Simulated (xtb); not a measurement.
## Run report: C3H11GeN, frequency calculation (part 1 of 2)

The run: frequency calculation of C3H11GeN, SMILES C[CH]([GeH3])CN. Method and program: GFN2-xTB (xtb 6.7.1).

The geometry was optimised with GFN2-xTB.

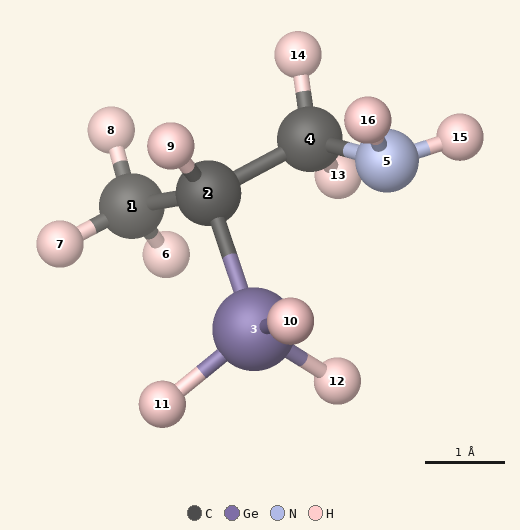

The input geometry (ball-and-stick view, seen at a tilt; atoms are numbered from 1 in the order of the input). Sticks mark near contacts. Bond lengths as drawn: C–C 1.52 Å, C–Ge 1.99 Å, C–H 1.09 to 1.10 Å, C–N 1.46 Å, Ge–H 1.49 to 1.51 Å and H–N 1.01 to 1.02 Å.

The input (coord)
```
$coord
     -0.802774555002     -2.932212438537     -1.909265892754  c
     -0.194415023701     -1.135441941981      0.247402944236  c
      3.209737617199      0.454176776793     -0.039400789698  ge
     -2.028696583831      1.074177021021      0.386411197963  c
     -0.830477939989      3.004626743632      1.937385017489  n
     -0.683400555710     -1.955545285546     -3.716486574779  h
      0.532657102748     -4.496811183421     -1.933000852880  h
     -2.704216981601     -3.701293176737     -1.714529615612  h
     -0.284914007810     -2.184410016500      2.028186357777  h
      4.296934851219      1.315816300577      2.416279411991  h
      5.053902444960     -1.460701602552     -1.071172356483  h
      3.209907692551      2.601283599592     -1.862022739639  h
     -2.273264938880      1.860681034090     -1.508341598154  h
     -3.899657728039      0.486774552442      1.086214576435  h
     -1.815932319459      4.649349876201      1.887628528627  h
     -0.785389074656      2.419510843665      3.764712385479  h
$end
```

File detailed.inp
```
$chrg 0
$spin 0
$hess
   sccacc=1
$end
```

Hardware: 1 thread of Intel Xeon @ 2.50GHz (Skylake/Cascade Lake), 189 GiB of memory available, shared host.

Run as:
```bash
xtb coord --input detailed.inp --gfn 2 --hess > xtb.out
```

Log
```
* xtb version 6.7.1
   ID    Z sym.   atoms
    1    6 c      1, 2, 4
    2   32 ge     3
    3    7 n      5
    4    1 h      6-16

           -------------------------------------------------
          |                Calculation Setup                |
           -------------------------------------------------

          program call               : xtb coord --input detailed.inp --gfn 2 --hess
          coordinate file            : coord
          omp threads                :                     1

           -------------------------------------------------
          |                 G F N 2 - x T B                 |
           -------------------------------------------------

      * Hamiltonian:
        H0-scaling (s, p, d)           1.850000    2.230000    2.230000
        zeta-weighting                 0.500000
      * Dispersion:
        s8                             2.700000
        a1                             0.520000
        a2                             5.000000
        s9                             5.000000
      * Repulsion:
        kExp                           1.500000    1.000000
        rExp                           1.000000
      * Coulomb:
        alpha                          2.000000
        third order                    shell-resolved
        anisotropic                    true
        a3                             3.000000
        a5                             4.000000
        cn-shift                       1.200000
        cn-exp                         4.000000
        max-rad                        5.000000

          ...................................................
          :                      SETUP                      :
          :.................................................:
          :  # basis functions                  37          :
          :  # atomic orbitals                  36          :
          :  # shells                           22          :
          :  # electrons                        32          :
          :  max. iterations                   250          :
          :  Hamiltonian                  GFN2-xTB          :
          :  restarted?                      false          :
          :  GBSA solvation                  false          :
          :  PC potential                    false          :
          :  electronic temp.          300.0000000     K    :
          :  accuracy                    1.0000000          :
          :  -> integral cutoff          0.2500000E+02      :
          :  -> integral neglect         0.1000000E-07      :
          :  -> SCF convergence          0.1000000E-05 Eh   :
          :  -> wf. convergence          0.1000000E-03 e    :
          :  Broyden damping             0.4000000          :
          :  net charge                          0          :
          :  unpaired electrons                  0          :
          ...................................................

 iter      E             dE          RMSdq      gap      omega  full diag
   1    -16.9378189 -0.169378E+02  0.416E+00    5.44       0.0  T
   2    -16.9808133 -0.429944E-01  0.643E+00    8.26       1.0  T
   3    -17.0328692 -0.520558E-01  0.481E+00    7.91       1.0  T
   4    -17.0314178  0.145142E-02  0.283E+00    8.10       1.0  T
   5    -17.0552911 -0.238734E-01  0.285E-01    7.69       1.0  T
   6    -17.0555001 -0.208989E-03  0.562E-02    7.64       1.0  T
   7    -17.0555034 -0.326026E-05  0.135E-02    7.63       1.9  T
   8    -17.0555037 -0.352734E-06  0.699E-03    7.63       3.6  T
   9    -17.0555039 -0.128374E-06  0.222E-03    7.64      11.3  T
  10    -17.0555039 -0.384073E-08  0.451E-04    7.64      55.4  T
  11    -17.0555039 -0.411230E-09  0.113E-04    7.64     221.6  T

   *** convergence criteria satisfied after 11 iterations ***

         #    Occupation            Energy/Eh            Energy/eV
      -------------------------------------------------------------
         1        2.0000           -0.6366145             -17.3232
       ...           ...                  ...                  ...
        10        2.0000           -0.4623945             -12.5824
        11        2.0000           -0.4502075             -12.2508
        12        2.0000           -0.4351548             -11.8412
        13        2.0000           -0.4191638             -11.4060
        14        2.0000           -0.4175846             -11.3631
        15        2.0000           -0.3936918             -10.7129
        16        2.0000           -0.3839312             -10.4473 (HOMO)
        17                         -0.1033431              -2.8121 (LUMO)
        18                         -0.0830014              -2.2586
        19                         -0.0614057              -1.6709
        20                          0.0220131               0.5990
        21                          0.0283867               0.7724
       ...                                ...                  ...
        36                          1.3369805              36.3811
      -------------------------------------------------------------
                  HL-Gap            0.2805880 Eh            7.6352 eV
             Fermi-level           -0.2436372 Eh           -6.6297 eV

 SCC (total)                   0 d,  0 h,  0 min,  0.021 sec
 SCC setup                      ...        0 min,  0.000 sec (  0.859%)
 Dispersion                     ...        0 min,  0.000 sec (  0.856%)
 classical contributions        ...        0 min,  0.000 sec (  0.254%)
 integral evaluation            ...        0 min,  0.003 sec ( 13.766%)
 iterations                     ...        0 min,  0.010 sec ( 46.993%)
 molecular gradient             ...        0 min,  0.007 sec ( 35.872%)
 printout                       ...        0 min,  0.000 sec (  1.302%)

         :::::::::::::::::::::::::::::::::::::::::::::::::::::
         ::                     SUMMARY                     ::
         :::::::::::::::::::::::::::::::::::::::::::::::::::::
         :: total energy             -16.855513841162 Eh    ::
         :: gradient norm              0.000062968887 Eh/a0 ::
         :: HOMO-LUMO gap              7.635188566871 eV    ::
         ::.................................................::
         :: SCC energy               -17.055475738908 Eh    ::
         :: -> isotropic ES            0.008438635192 Eh    ::
         :: -> anisotropic ES          0.005418314943 Eh    ::
         :: -> anisotropic XC          0.011638836382 Eh    ::
         :: -> dispersion             -0.009933880587 Eh    ::
         :: repulsion energy           0.199961897747 Eh    ::
         :: add. restraining           0.000000000000 Eh    ::
         :: total charge               0.000000000000 e     ::
         :::::::::::::::::::::::::::::::::::::::::::::::::::::

           -------------------------------------------------
          |                Numerical Hessian                |
           -------------------------------------------------
step length          :   0.00500
SCC accuracy         :   1.00000
Hessian scale factor :   1.00000
frozen atoms in %    :   0.00000    0
RMS gradient         :   0.00006
estimated CPU  time      0.03 min

writing file <hessian>.

 projected vibrational frequencies (cm⁻¹)
eigval :       -0.00    -0.00    -0.00     0.00     0.00     0.00
eigval :      131.08   161.55   201.38   217.05   232.65   313.51
eigval :      367.10   429.88   499.24   543.39   582.60   778.75
eigval :      849.53   883.60   902.31   922.63   995.07  1032.04
eigval :     1046.41  1093.57  1128.58  1178.44  1239.26  1271.70
eigval :     1303.68  1357.00  1413.40  1493.98  1497.78  1503.83
eigval :     1554.48  1940.03  2044.82  2096.31  2839.98  2915.27
eigval :     2960.20  2995.36  3011.71  3019.11  3375.24  3402.01
           -------------------------------------------------
          |                Property Printout                |
           -------------------------------------------------

    * Orbital Energies and Occupations

         #    Occupation            Energy/Eh            Energy/eV
      -------------------------------------------------------------
         1        2.0000           -0.6366135             -17.3231
       ...           ...                  ...                  ...
         4        2.0000           -0.5822013             -15.8425
         5        2.0000           -0.5551215             -15.1056
         6        2.0000           -0.5243551             -14.2684
         7        2.0000           -0.5201245             -14.1533
         8        2.0000           -0.5050731             -13.7437
         9        2.0000           -0.4806063             -13.0780
        10        2.0000           -0.4623938             -12.5824
        11        2.0000           -0.4502070             -12.2508
        12        2.0000           -0.4351544             -11.8412
        13        2.0000           -0.4191640             -11.4060
        14        2.0000           -0.4175848             -11.3631
        15        2.0000           -0.3936916             -10.7129
        16        2.0000           -0.3839302             -10.4473 (HOMO)
        17                         -0.1033431              -2.8121 (LUMO)
        18                         -0.0830014              -2.2586
        19                         -0.0614054              -1.6709
        20                          0.0220138               0.5990
        21                          0.0283869               0.7724
        22                          0.0473628               1.2888
        23                          0.0822663               2.2386
        24                          0.1217152               3.3120
        25                          0.1273182               3.4645
        26                          0.1549149               4.2155
        27                          0.1776327               4.8336
       ...                                ...                  ...
        36                          1.3369805              36.3811
      -------------------------------------------------------------
                  HL-Gap            0.2805871 Eh            7.6352 eV
             Fermi-level           -0.2436366 Eh           -6.6297 eV

     #   Z          covCN         q      C6AA      α(0)
     1   6 c        3.766    -0.097    22.399     6.745
     2   6 c        3.764    -0.060    21.688     6.638
     3  32 ge       3.830     0.093   169.793    23.385
     4   6 c        3.792     0.022    20.218     6.403
     5   7 n        2.692    -0.303    27.806     7.832
     6   1 h        0.925     0.032     2.562     2.503
     7   1 h        0.925     0.037     2.492     2.469
     8   1 h        0.924     0.024     2.670     2.555
     9   1 h        0.924     0.013     2.839     2.635
    10   1 h        0.939    -0.018     3.393     2.880
    11   1 h        0.936    -0.040     3.849     3.067
    12   1 h        0.940    -0.017     3.364     2.868
    13   1 h        0.924     0.028     2.614     2.528
    14   1 h        0.923    -0.004     3.122     2.763
    15   1 h        0.860     0.143     1.447     1.884
    16   1 h        0.860     0.146     1.426     1.871

 Mol. C6AA /au·bohr⁶  :       2489.405697
 Mol. C8AA /au·bohr⁸  :      81396.602944
 Mol. α(0) /au        :         79.026445

Wiberg/Mayer (AO) data.
largest (>0.10) Wiberg bond orders for each atom

 ---------------------------------------------------------------------------
     #   Z sym  total        # sym  WBO       # sym  WBO       # sym  WBO
```
